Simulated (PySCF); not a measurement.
# cyclopropanecarboxylic acid (C₄H₆O₂): a tour of settings, part 2 of 2

PySCF 2.14.0. Atoms count from 0. The steps go on from the part before.

## 5. Spin-spin couplings: PBE0/ANO-RCC-VDZP

Job settings and geometry (Å):

```
{"job": {"kind": "j", "xc": "PBE0", "basis": "ANO-RCC-VDZP", "scf": {"guess": "random", "max_cycle": 62}}, "charge": 0, "multiplicity": 1}
O      1.574016    -0.264079    -1.165895
C      1.257073    -0.162354    -0.008906
O      2.154568    -0.223966     0.989728
C     -0.115747     0.039498     0.498473
C     -1.245525    -0.603335    -0.270815
C     -1.055189     0.866882    -0.346728
H      3.044900    -0.356158     0.627843
H     -0.182130     0.103772     1.575246
H     -0.966909    -1.191850    -1.131501
H     -2.072083    -1.000750     0.297531
H     -0.646842     1.273944    -1.258977
H     -1.744934     1.517710     0.167975
```

Method: PBE0/ANO-RCC-VDZP indirect spin-spin coupling, non-relativistic, gas phase.

Standard output:

```text
start from random orthonormal orbitals
final grid: 99480 points
cycle   1  E = -262.7989272669  dE = -1.795e+02  |g| = 9.319e+00  |ddm| = 3.709e+02
cycle   2  E = -189.3507243165  dE =  7.345e+01  |g| = 1.094e+01  |ddm| = 2.444e+01
cycle   3  E = -258.3900080658  dE = -6.904e+01  |g| = 8.516e+00  |ddm| = 4.837e+01
cycle   4  E = -264.1887425888  dE = -5.799e+00  |g| = 1.027e+01  |ddm| = 4.708e+01
cycle   5  E = -305.9376936633  dE = -4.175e+01  |g| = 1.009e+00  |ddm| = 1.602e+01
cycle   6  E = -305.6793587186  dE =  2.583e-01  |g| = 1.602e+00  |ddm| = 2.830e+00
cycle   7  E = -306.1802077671  dE = -5.008e-01  |g| = 4.751e-01  |ddm| = 1.851e+00
cycle   8  E = -306.2204190507  dE = -4.021e-02  |g| = 1.803e-01  |ddm| = 3.854e-01
cycle   9  E = -306.2267753697  dE = -6.356e-03  |g| = 1.219e-01  |ddm| = 2.171e-01
cycle  10  E = -306.2298272772  dE = -3.052e-03  |g| = 2.900e-02  |ddm| = 1.109e-01
cycle  11  E = -306.2299716113  dE = -1.443e-04  |g| = 1.560e-02  |ddm| = 3.386e-02
cycle  12  E = -306.2300286495  dE = -5.704e-05  |g| = 1.960e-03  |ddm| = 1.672e-02
cycle  13  E = -306.2300294703  dE = -8.208e-07  |g| = 7.204e-04  |ddm| = 2.482e-03
cycle  14  E = -306.2300296001  dE = -1.298e-07  |g| = 1.647e-04  |ddm| = 8.246e-04
cycle  15  E = -306.2300296053  dE = -5.152e-09  |g| = 8.855e-05  |ddm| = 2.472e-04
cycle  16  E = -306.2300296071  dE = -1.808e-09  |g| = 1.354e-05  |ddm| = 8.480e-05
cycle  17  E = -306.2300296072  dE = -4.707e-11  |g| = 4.600e-06  |ddm| = 2.155e-05
converged SCF energy = -306.2300296072

Indirect spin-spin couplings (Hz)
  i      j    bonds     total        FC       PSO       DSO        SD
  0 O    1 C    1    -30.238   -43.517    13.401    -0.121         -
  0 O    3 C    2      0.083    -1.237     1.293     0.028         -
  0 O    4 C    3     -1.184    -1.124    -0.066     0.005         -
  0 O    5 C    3     -1.191    -1.129    -0.067     0.005         -
  0 O    6 H    3      0.699    -1.480     2.151     0.027         -
  0 O    7 H    3     -2.412    -3.051     0.292     0.346         -
  0 O    9 H    4     -0.317    -0.316    -0.212     0.210         -
  0 O   11 H    4     -0.318    -0.316    -0.213     0.210         -
  1 C    2 O    1     -6.313   -12.753     6.596    -0.156         -
  1 C    3 C    1    142.382   144.375    -2.360     0.367         -
  1 C    4 C    2     -2.491    -2.348    -0.183     0.041         -
  1 C    5 C    2     -2.490    -2.347    -0.184     0.041         -
  1 C    6 H    2     -5.615    -4.104    -1.035    -0.476         -
  1 C    7 H    2     -1.006    -0.664    -0.410     0.069         -
  1 C    8 H    3      6.378     6.456    -0.299     0.221         -
  1 C    9 H    3      3.212     3.274     0.229    -0.291         -
  1 C   10 H    3      6.403     6.479    -0.299     0.223         -
  1 C   11 H    3      3.192     3.254     0.229    -0.291         -
  2 O    3 C    2    -22.587   -22.857     0.284    -0.014         -
  2 O    4 C    3     -0.234    -0.274    -0.000     0.039         -
  2 O    5 C    3     -0.225    -0.264    -0.000     0.039         -
  2 O    6 H    1    -25.332   -16.096    -8.830    -0.406         -
  2 O    7 H    3     -2.395    -2.386     0.104    -0.112         -
  3 C    4 C    1     45.926    46.396    -0.698     0.227         -
  3 C    5 C    1     45.769    46.237    -0.696     0.227         -
  3 C    6 H    3     11.393    11.695     0.413    -0.715         -
  3 C    7 H    1    149.353   147.574     0.637     1.143         -
  3 C    8 H    2     -4.134    -4.259     0.316    -0.191         -
  3 C    9 H    2     -1.744    -1.815     0.297    -0.225         -
  3 C   10 H    2     -4.132    -4.259     0.316    -0.190         -
  3 C   11 H    2     -1.767    -1.838     0.296    -0.225         -
  4 C    5 C    1     58.054    59.458    -1.591     0.187         -
  4 C    6 H    4      0.427     0.571     0.313    -0.457         -
  4 C    7 H    2     -0.739    -0.792     0.344    -0.291         -
  4 C    8 H    1    133.637   132.191     0.579     0.867         -
  4 C    9 H    1    128.725   127.169     0.741     0.815         -
  4 C   10 H    2     -2.971    -2.857     0.202    -0.316         -
  4 C   11 H    2     -2.588    -2.454     0.240    -0.374         -
  5 C    6 H    4      0.419     0.563     0.313    -0.457         -
  5 C    7 H    2     -0.766    -0.820     0.345    -0.291         -
  5 C    8 H    2     -2.957    -2.843     0.203    -0.317         -
  5 C    9 H    2     -2.622    -2.488     0.239    -0.373         -
  5 C   10 H    1    133.455   132.008     0.579     0.868         -
  5 C   11 H    1    128.878   127.323     0.740     0.815         -
  6 H    7 H    4     -0.224     0.540     2.025    -2.789         -
  6 H    8 H    5     -0.267     0.115     0.966    -1.348         -
  6 H    9 H    5     -0.449    -0.004     1.230    -1.675         -
  6 H   10 H    5     -0.263     0.118     0.965    -1.346         -
  6 H   11 H    5     -0.448    -0.004     1.229    -1.674         -
  7 H    8 H    3      3.777     4.444     1.978    -2.645         -
  7 H    9 H    3      8.351     8.291     0.304    -0.244         -
  7 H   10 H    3      3.781     4.448     1.979    -2.645         -
  7 H   11 H    3      8.377     8.317     0.303    -0.243         -
  8 H    9 H    2    -11.824   -11.252     2.421    -2.993         -
  8 H   10 H    3     10.273    10.205     0.235    -0.167         -
  8 H   11 H    3      6.121     6.877     2.069    -2.825         -
  9 H   10 H    3      6.127     6.883     2.068    -2.825         -
  9 H   11 H    3      9.479     9.527     0.496    -0.543         -
 10 H   11 H    2    -11.788   -11.215     2.422    -2.995         -
```

It took 9.7 s on 1 thread of AMD EPYC 9R45, shared host; peak memory 0.61 GiB.

Despite a poor start guess, the SCF converged in 17 cycles.

The basis is not made for couplings: without tight functions at the nuclei these values are rough.

A choice of the couplings up to four bonds, sorted by the number of bonds, with means over like pairs; isotopes 13C, 1H, 17O:

```
  pair  bonds  J (Hz)  Fermi contact (Hz)  dihedral (°)
 C3–H7      1   149.4               147.6             –
 C1–C3      1   142.4               144.4             –
 C4–H8      1   133.5               132.1             –
 C4–H9      1   128.8               127.2             –
 C4–C5      1    58.1                59.5             –
 C3–C4      1    45.8                46.3             –
 O0–C1      1   -30.2               -43.5             –
 O2–H6      1   -25.3               -16.1             –
 C1–O2      1    -6.3               -12.8             –
 O2–C3      2   -22.6               -22.9             –
 H8–H9      2   -11.8               -11.2             –
 C1–H6      2    -5.6                -4.1             –
 C3–H8      2    -4.1                -4.3             –
C4–H10      2    -3.0                -2.9             –
C4–H11      2    -2.6                -2.5             –
 C1–C4      2    -2.5                -2.3             –
 C3–H9      2    -1.8                -1.8             –
 C1–H7      2    -1.0                -0.7             –
 C3–H6      3    11.4                11.7          -180
H8–H10      3    10.3                10.2             0
H9–H11      3     9.5                 9.5             0
 H7–H9      3     8.4                 8.3            -2
 C1–H8      3     6.4                 6.5             2
H8–H11      3     6.1                 6.9           147
 H7–H8      3     3.8                 4.4          -143
 C1–H9      3     3.2                 3.3           143
 O0–H7      3    -2.4                -3.1           180
```

The spin-dipole term was not solved, so all couplings lack that part.

The response was solved for the nuclei of C, H alone, so couplings that need other nuclei can be missing.

Quadrupole couplings from the field gradients of the same density:

```
atom  isotope  eQq/h (MHz)     η
  O2      17O       -9.682  0.48
  O0      17O        8.857  0.03
```

Joined with the shifts from before (KT2/pcSseg-0, unscaled), the couplings predict the line list below for 400 MHz.

1H NMR δ 5.14 (br s, 1H), 1.63 (m, 1H), 1.37 (m, 2H), 1.35 (m, 2H).

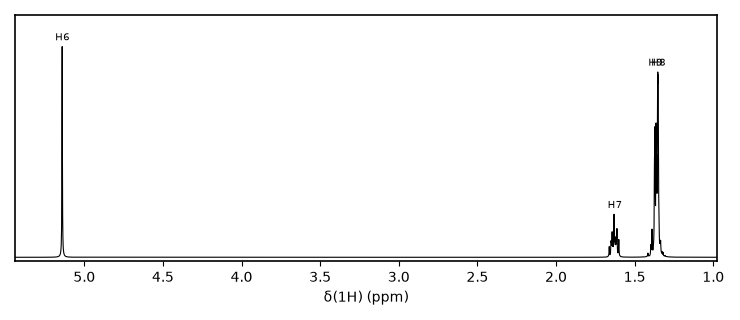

Simulated proton spectrum at 400 MHz, by exact diagonalisation of each spin system; lines 1.2 Hz wide, exchangeable protons uncoupled.

## 6. TDDFT and polarisability: CAM-B3LYP/ANO-RCC-VDZP

The job, as its differences from that of step 5:

```diff
@@ -1,2 +1,2 @@
-{"job": {"kind": "j", "xc": "PBE0", "basis": "ANO-RCC-VDZP", "scf": {"guess": "random", "max_cycle": 62}}, "charge": 0, "multiplicity": 1}
+{"job": {"kind": "uv", "xc": "CAM-B3LYP", "basis": "ANO-RCC-VDZP", "nstates": 3, "ntriplets": 5, "tda": false, "scf": {"aux": "def2-universal-jkfit"}}, "charge": 0, "multiplicity": 1}
 O      1.574016    -0.264079    -1.165895
```

With the program's defaults for keys left out, this is: TDDFT CAM-B3LYP/ANO-RCC-VDZP, vertical, gas phase, core orbitals frozen in the response.

Standard output:

```text
final grid: 99480 points
cycle   1  E = -306.2644580369  dE =  1.283e+00  |g| = 9.211e-01  |ddm| = 4.875e+00
cycle   2  E = -306.0849810339  dE =  1.795e-01  |g| = 1.390e+00  |ddm| = 1.684e+00
cycle   3  E = -306.4310987374  dE = -3.461e-01  |g| = 1.666e-01  |ddm| = 1.052e+00
cycle   4  E = -306.4357558879  dE = -4.657e-03  |g| = 6.793e-02  |ddm| = 1.658e-01
cycle   5  E = -306.4366037495  dE = -8.479e-04  |g| = 1.256e-02  |ddm| = 5.293e-02
cycle   6  E = -306.4366393087  dE = -3.556e-05  |g| = 3.860e-03  |ddm| = 1.335e-02
cycle   7  E = -306.4366434263  dE = -4.118e-06  |g| = 9.309e-04  |ddm| = 4.770e-03
cycle   8  E = -306.4366437652  dE = -3.389e-07  |g| = 2.798e-04  |ddm| = 2.036e-03
cycle   9  E = -306.4366437908  dE = -2.564e-08  |g| = 8.331e-05  |ddm| = 4.633e-04
cycle  10  E = -306.4366437935  dE = -2.677e-09  |g| = 1.623e-05  |ddm| = 1.789e-04
cycle  11  E = -306.4366437936  dE = -8.788e-11  |g| = 2.656e-06  |ddm| = 3.224e-05
converged SCF energy = -306.4366437936

Static polarisability (au): isotropic 47.275, principal 38.503 46.458 56.863

Singlet excitations
state   eV       nm        f      main configurations
  1   6.0158    206.1   0.00006   H->L+2 0.95
  2   7.5182    164.9   0.09036   H->L 0.59, H->L+1 0.32
  3   8.0648    153.7   0.15615   H-1->L+2 0.80, H->L 0.10

Triplet excitations (Tamm-Dancoff, eV): 5.5473 6.1659 7.3299 7.3865 7.7570
```

Run time: 8.8 s. Hardware: 1 thread of AMD EPYC 9R45, shared host; peak memory 0.6 GiB.

Frontier orbitals and where they lie:

```
orbital      eV                       atoms
 HOMO−3  -10.78   O2 43 %, O0 24 %, C1 10 %
 HOMO−2  -10.44   C4 33 %, C5 33 %, C3 13 %
 HOMO−1  -10.02   C3 31 %, O0 22 %, C5 15 %
   HOMO   -9.50   O0 65 %, C1 13 %, O2 11 %
   LUMO    1.11  H6 27 %, H7 19 %, H11 12 %
 LUMO+1    1.43  H6 40 %, H9 15 %, H11 15 %
 LUMO+2    1.49    C1 40 %, O0 22 %, O2 9 %
```

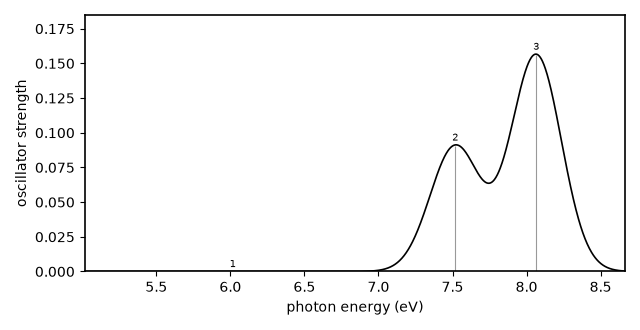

Absorption spectrum from the 3 singlet states computed; above the last one it falls off for lack of states. Lines are broadened to a width of 0.40 eV (Gaussian).

Further results of this job:

```
           property  computed
  dipole moment (D)      1.79
polarisability (Å³)      7.01
 HOMO–LUMO gap (eV)     10.61
      −ε(HOMO) (eV)      9.50
```

## 7. Comparing the runs: NMR shifts

Shifts (ppm) of some atoms, chosen among heavy atoms and hydrogens apart, means over like atoms, with basis size and wall time:

```
          run     C1    C3    C4    H6    H9     O0     O2  functions   time
 KT2/pcSseg-0  178.6  15.4  12.9  5.14  1.37  390.9  219.4         66  5.6 s
PBE0/pcSseg-1  180.6  13.6  11.8  6.08  0.90  394.4  215.7        132  4.6 s
```

## 8. Outcome

What follows sums up all 2 parts.

```
                                                              quantity                                            value
13C shifts against TMS (KT2/pcSseg-0, means over atoms taken as alike)                            178.6, 15.4, 12.9 ppm
 1H shifts against TMS (KT2/pcSseg-0, means over atoms taken as alike)                       5.14, 1.63, 1.37, 1.35 ppm
                                 17O shifts against H2O (KT2/pcSseg-0)                                 390.9, 219.4 ppm
                     largest coupling of the table (PBE0/ANO-RCC-VDZP)                          1J(C,H) C3–H7, 149.4 Hz
                               lowest singlet (CAM-B3LYP/ANO-RCC-VDZP)                      6.02 eV (206 nm), f = 0.000
                              brightest single state of those computed                      state 3, 8.06 eV, f = 0.156
                                                        lowest triplet                                          5.55 eV
                                              range of the shift of O2                               215.7 to 219.4 ppm
                                         property runs in this session  5, of which 1 failed and 0 gave unsound results
```

What this shows: Single values in the summary come from the first sound run of each kind (KT2/pcSseg-0; PBE0/ANO-RCC-VDZP; CAM-B3LYP/ANO-RCC-VDZP), which need not be the best level. At KT2/pcSseg-0: The largest span, 583 ppm, is at O0, where the paramagnetic term is -461 ppm. Of the pairs tabulated at PBE0/ANO-RCC-VDZP, C3–H7 couples most strongly (149.4 Hz; Fermi contact 147.6 Hz). Couplings across rotatable bonds belong to this one conformer; where others are populated, the observed values are averages. The acid proton is that of the lone molecule; in solution hydrogen bonds move it to about 10 to 13 ppm. The first singlet state (HOMO→LUMO+2 0.95) lies at 6.02 eV and is dark; of the 3 states computed, the strongest absorption comes from state 3 at 8.06 eV (the last computed, so partners may be missing). The lowest triplet lies 0.47 eV below the lowest singlet (triplets in Tamm-Dancoff, singlets in full TDDFT). The basis of CAM-B3LYP/ANO-RCC-VDZP has no diffuse functions, so Rydberg states are missing and the high states are unreliable. Across the 2 runs the shift of O2 moves most, between 215.7 (PBE0/pcSseg-1) and 219.4 ppm (KT2/pcSseg-0). Couplings from bases without tight functions are rough.
